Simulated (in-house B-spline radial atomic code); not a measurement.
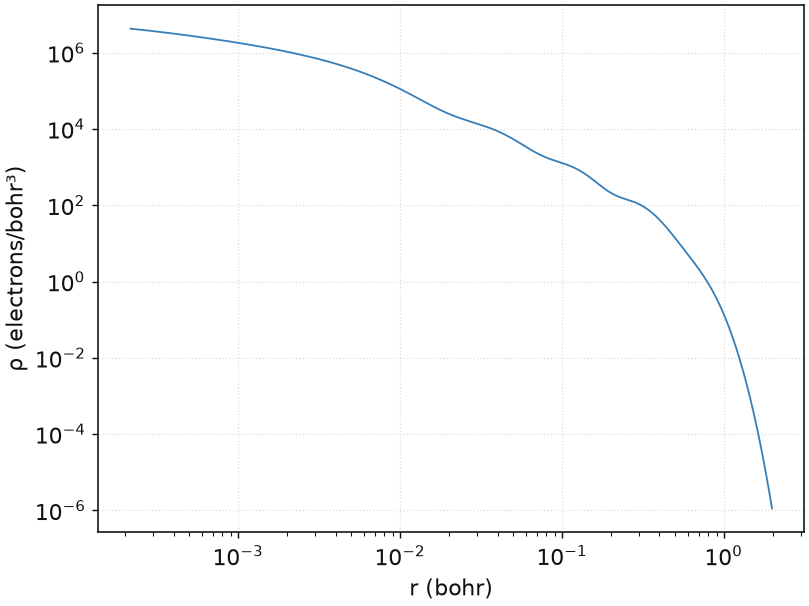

System: the U²⁸⁺ ion, configuration [Kr] 4d10 4f14 5s2 5p2 (open shells shared over both j by 2j + 1). Level of theory: Dirac-Hartree-Fock, average of configuration, Fermi nucleus, basis-set limit. Computed with an in-house B-spline radial code.

The plot shows the electron density ρ(r) on a logarithmic scale.

Question: Read the plot.

Answer: The density falls from 4.3×10⁶ electrons/bohr³ at the inner end (r = 0.00022 bohr) to 0.001 at r = 1.44 bohr, a common measure of the size of an atom or ion. The steps in the slope mark the shells; the radial density has its minima at 0.018, 0.075 and 0.21 bohr.

A run of the calculation behind this needed 0.86 s of wall time on one thread (processor not recorded).
